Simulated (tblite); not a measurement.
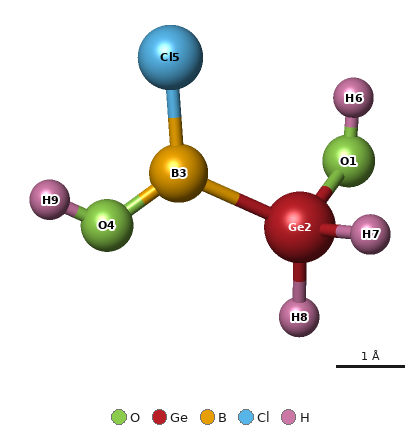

Figure 1. The structure as given in the input (ball-and-stick view, seen at a tilt; atoms are numbered from 1 in the order of the input). Sticks mark near contacts. Bond lengths as drawn: B–Cl 1.74 Å, B–Ge 2.04 Å, B–O 1.32 Å, Ge–H 1.50 to 1.52 Å, Ge–O 1.76 Å and H–O 0.96 Å.

Property calculation, with input and output: GeBH$_{4}$ClO$_{2}$

- system: GeBH$_{4}$ClO$_{2}$, SMILES [OH][GeH2][B](O)Cl
- method: GFN2-xTB, R-SCC (tblite 0.8.0)

The geometry was optimised with GFN2-xTB.

Input (xtb_job.py)
```python
# GFN2-xTB single point with population analysis
import json
import numpy as np
from tblite.interface import Calculator
from tblite.interface import symbols_to_numbers

symbols = list(map(str, np.loadtxt("geom.xyz", skiprows=2, usecols=0, dtype=str, ndmin=1)))
numbers = np.array(symbols_to_numbers(symbols))
positions = np.loadtxt("geom.xyz", skiprows=2, usecols=(1, 2, 3), ndmin=2) / 0.5291772

calculator = Calculator("GFN2-xTB", numbers, positions, charge=0, uhf=0)
calculator.add("bond-orders")
calculator.add("molecular-multipoles")
wfn = calculator.singlepoint()

thr = 0.2
print(f"E(total): {wfn.get('energy') * 627.5095:.8f} kcal/mol")
eps = np.atleast_2d(wfn.get("orbital-energies")) * 27.211386
occ = np.atleast_2d(wfn.get("orbital-occupations"))
filled = occ.sum(axis=0) if eps.shape[0] == 1 else occ[0]
homo = np.nonzero(filled > 0.5)[0].max()
print(f"HOMO {eps[0, homo]:.4f} eV")
if homo + 1 < eps.shape[1]:
    print(f"LUMO {eps[0, homo + 1]:.4f} eV, gap {eps[0, homo + 1] - eps[0, homo]:.4f} eV")
mu = wfn.get("dipole") * 2.541746
print(f"|mu|: {np.linalg.norm(mu):.4f} D, components " + " ".join(f"{c:.4f}" for c in mu))
q = wfn.get("charges")
print("atom     charge    atomic energy/Eh")
for i, (s, e) in enumerate(zip(symbols, wfn.get("energies"))):
    print(f"{s:<2}{i + 1:<3} {q[i]:9.4f} {e:14.6f}")
bo = wfn.get("bond-orders")
bo = bo[..., 0] if bo.ndim == 3 else bo
print("Wiberg-Mayer bond orders above {}:".format(thr))
for i in range(len(symbols)):
    for k in range(i):
        if bo[i, k] > thr:
            print(f"  {symbols[k]}{k + 1}-{symbols[i]}{i + 1}  {bo[i, k]:.3f}")
print("traceless quadrupole (xx xy yy xz yz zz, e bohr^2):", np.round(wfn.get("quadrupole"), 4))
out = {k: np.asarray(wfn.get(k)).tolist() for k in ("energy", "gradient", "charges", "dipole", "orbital-energies", "orbital-occupations", "bond-orders", "energies", "quadrupole")}
out.update(symbols=symbols, positions=(positions * 0.529177210903).tolist())
json.dump(out, open("results.json", "w"))
```

File geom.xyz
```
9
start geometry
O     -0.729851     0.435116    -1.949179
Ge     0.112162    -0.629752    -0.832328
B      0.147850     0.232847     1.017886
O     -0.170601    -0.477191     2.084287
Cl     0.572888     1.914675     1.166107
H     -0.429218     1.341053    -1.989087
H      1.457491    -0.923229    -1.468852
H     -0.704772    -1.873324    -1.000854
H     -0.167549    -0.066493     2.954920
```

Machine: 1 thread of Intel Xeon @ 2.50GHz (Skylake/Cascade Lake), 96 GiB of memory available, shared host.

Run as:
```bash
python xtb_job.py
```

The program's output
```
------------------------------------------------------------
  cycle        total energy    energy error   density error
------------------------------------------------------------
      1     -17.69605631078  -1.7774523E+01   3.5944871E-01
      2     -17.89643862868  -2.0038232E-01   2.5402913E-01
      3     -17.95531218257  -5.8873554E-02   1.0389399E-01
      4     -17.92817845475   2.7133728E-02   1.4890617E-01
      5     -17.96514982475  -3.6971370E-02   7.7224528E-02
      6     -17.97311827978  -7.9684550E-03   2.2880842E-02
      7     -17.97467583777  -1.5575580E-03   8.0953762E-03
      8     -17.97478286848  -1.0703071E-04   2.4279168E-03
      9     -17.97479781773  -1.4949250E-05   7.7999012E-04
     10     -17.97480044694  -2.6292102E-06   4.8834200E-04
     11     -17.97480090376  -4.5681899E-07   1.8014515E-04
     12     -17.97480097179  -6.8034851E-08   7.2498121E-05
     13     -17.97480099518  -2.3390999E-08   1.7590042E-05
------------------------------------------------------------

 total:                                   0.007 sec
E(total): -11279.35838509 kcal/mol
HOMO -10.8768 eV
LUMO -6.6578 eV, gap 4.2190 eV
|mu|: 3.5498 D, components 0.6603 0.9347 3.3603
atom     charge    atomic energy/Eh
O 1     -0.4601      -4.124728
Ge2      0.1562      -2.067843
B 3      0.3980      -1.215845
O 4     -0.4100      -4.132656
Cl5     -0.2815      -4.667522
H 6      0.3092      -0.421844
H 7     -0.0301      -0.471670
H 8     -0.0055      -0.465115
H 9      0.3239      -0.407579
Wiberg-Mayer bond orders above 0.2:
  O1-Ge2  1.204
  Ge2-B3  0.764
  B3-O4  1.351
  B3-Cl5  1.031
  O1-H6  0.877
  Ge2-H7  0.831
  Ge2-H8  0.846
  O4-H9  0.862
traceless quadrupole (xx xy yy xz yz zz, e bohr^2): [-0.9192 -3.0983 -3.3223 -6.2011 -7.0064  4.2415]
```

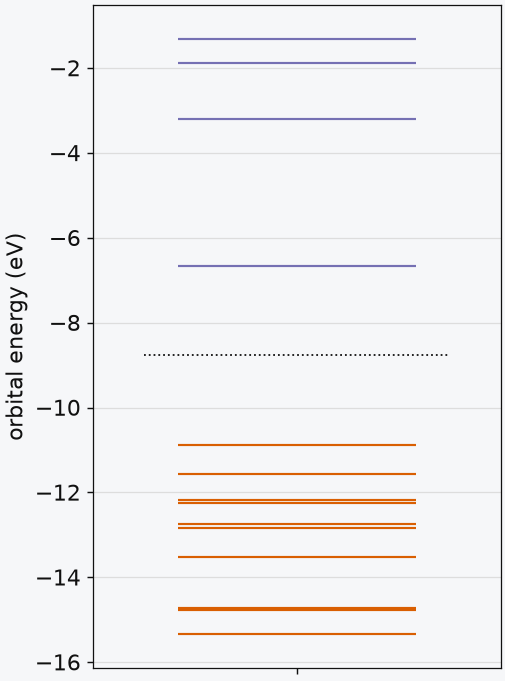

Figure 2. Orbital energies near the frontier; the dotted line parts filled from empty levels, and levels within 0.02 eV of each other stand side by side. Highest filled −10.88 eV, lowest empty −6.66 eV, 4.22 eV apart.

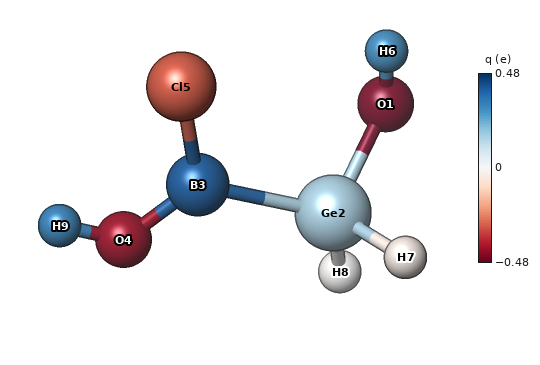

Figure 3. Mulliken charges, as the colour of each atom (ball-and-stick view, seen at a tilt; atoms are numbered from 1 in the order of the input). By element: O −0.46 to −0.41, Ge +0.16, B +0.40, Cl −0.28 and H −0.03 to +0.32 e.

Summary

```tsv
quantity	value
outcome	converged
total energy	−17.974801 hartree
basis functions	34
largest force	0.002 eV/Å
HOMO	−10.88 eV
LUMO	−6.66 eV
dipole moment	3.55 D
peak memory	0.067 GiB
```

The tblite run behind this (9 atoms in its input) took 0.18 s of wall time on one thread of Intel Xeon Platinum 8259CL (Skylake/Cascade Lake). The machine was shared with other jobs.
